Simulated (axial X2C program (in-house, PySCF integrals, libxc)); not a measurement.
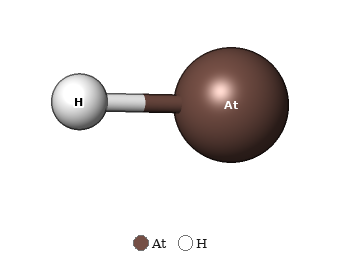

*The molecule at the reference distance of 1.730 Å.*

**Run report: AtH, relativistic diatomic calculation**

- system: AtH, single determinant with Ω = 0.
- method: PBE0, two-component X2C with atomic mean-field Coulomb and Gaunt terms, At dyall-cv3z, H dyall-v3z (cores contracted) (axial X2C program (in-house, PySCF integrals, libxc))

**Summary**

| quantity | value |
| --- | --- |
| outcome | converged |
| bond length rₑ | 1.729 Å |
| ωₑ | 2008 cm⁻¹ |
| energy at the minimum | −22885.30692 hartree |
| depth below the fragments | 2.37 eV |
| hardware | 1 thread of Arm Neoverse V1, 24 GiB of memory available, shared host |
| wall time | 2.7 s |

**Input file**
```
{"zs": [85, 1], "q": 0, "bas": ["dyall-cv3z", "dyall-v3z"], "levels": ["PBE0", "HF", "PBEsol"], "cc": true, "r0": 1.79, "thr": -1.0, "nmax": 90, "npts": 10, "nst": 2, "ntry": 6}
```

The line is the task of a batch: nuclear charges, charge, bases, the levels to run, a first guess of the distance and further settings. This report covers PBE0 with spin-orbit coupling. The log is that of the reference distance 1.73 Å, started from orbitals converged before.

The run was one of a batch that the task file lists, launched with:
```bash
python <driver script> task.json out
```

**Output**
```
two-component X2C + atomic mean field  PBE0
basis functions 165  fitting functions 914  grid points 5074
iter        total energy     max residual
   1     -22885.306916718     1.25e-05
   2     -22885.306916723     8.79e-06
   3     -22885.306916725     1.81e-06
converged
one-electron -31258.78605142  Coulomb 8791.93266157  exact exchange -103.77790521  xc functional -317.70498721  nuclear repulsion 26.00003637  atomic mean-field constant -22.97067083
```

**The points of the curve**

```csv
R (Å),E (hartree),"dipole (D; origin at the first atom, positive when the second is positive)",highest filled (eV),lowest empty (eV)
1.505,−22885.287549,0.07,−6.70,−0.25
1.574,−22885.298647,0.00,−6.69,−0.53
1.626,−22885.303551,−0.05,−6.68,−0.76
1.678,−22885.306156,−0.10,−6.68,−0.99
1.730,−22885.306917,−0.15,−6.67,−1.21
1.790,−22885.305969,−0.21,−6.67,−1.48
1.851,−22885.303491,−0.27,−6.67,−1.74
1.929,−22885.298668,−0.34,−6.68,−2.06
2.024,−22885.291076,−0.43,−6.69,−2.42
2.163,−22885.278232,−0.57,−6.72,−2.91
```

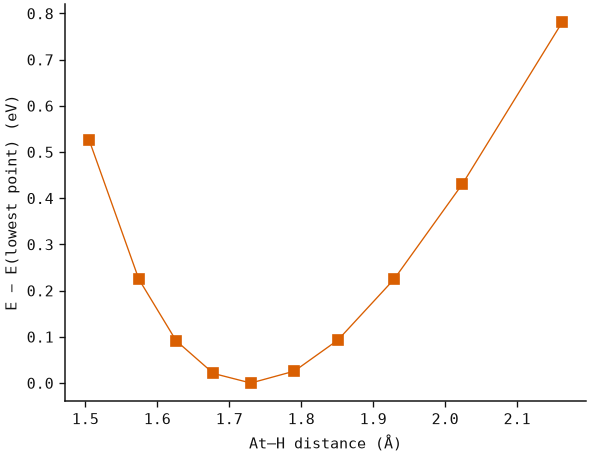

*Energy at 10 bond lengths, for one set of occupations held fixed; the line joins the points.*

A polynomial of degree 6 through 9 points gives rₑ = 1.729 Å, ωₑ = 2008 cm⁻¹, ωₑxₑ = 33 cm⁻¹ and Bₑ = 5.623 cm⁻¹. The minimum lies 2.37 eV below At + H, each computed as one determinant at the same level.

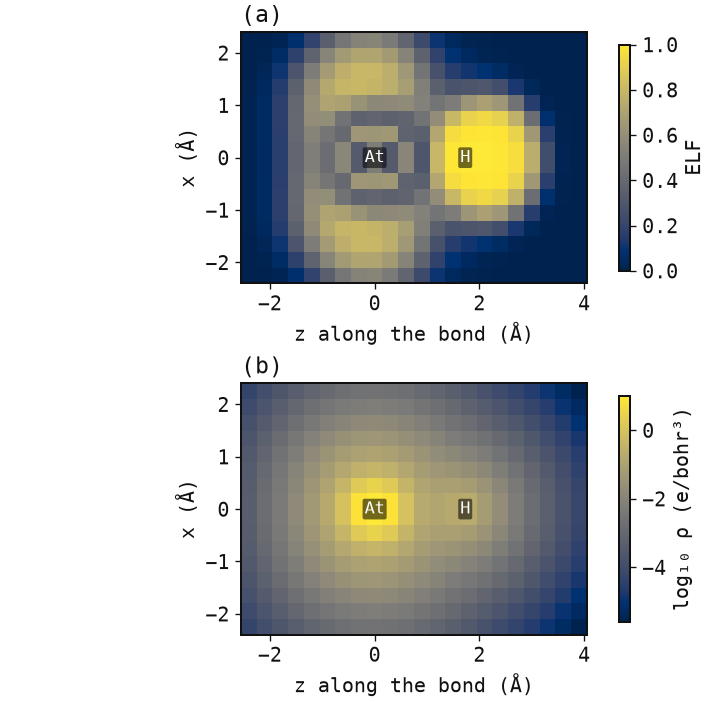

*(a) electron localisation function; (b) electron density on a logarithmic scale, in a plane that holds the axis, at 1.73 Å, on points 0.3 Å apart (one half computed, the other mirrored); the structure near the nuclei is finer than these points.*

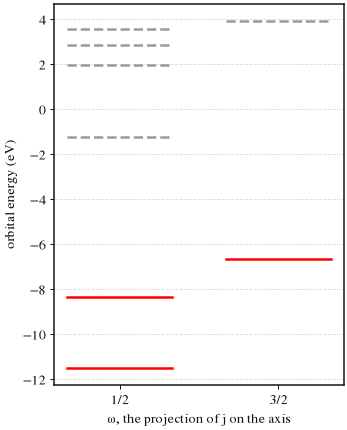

*Orbital energies near the frontier at 1.73 Å, filled (solid) and empty (dashed); the Kramers partners at −ω are degenerate and not drawn.*

The highest filled spinor (3/2; 97 % At p, 2 % H p) lies at −6.67 eV, the lowest empty one (1/2; 35 % H s, 31 % At p) at −1.21 eV.
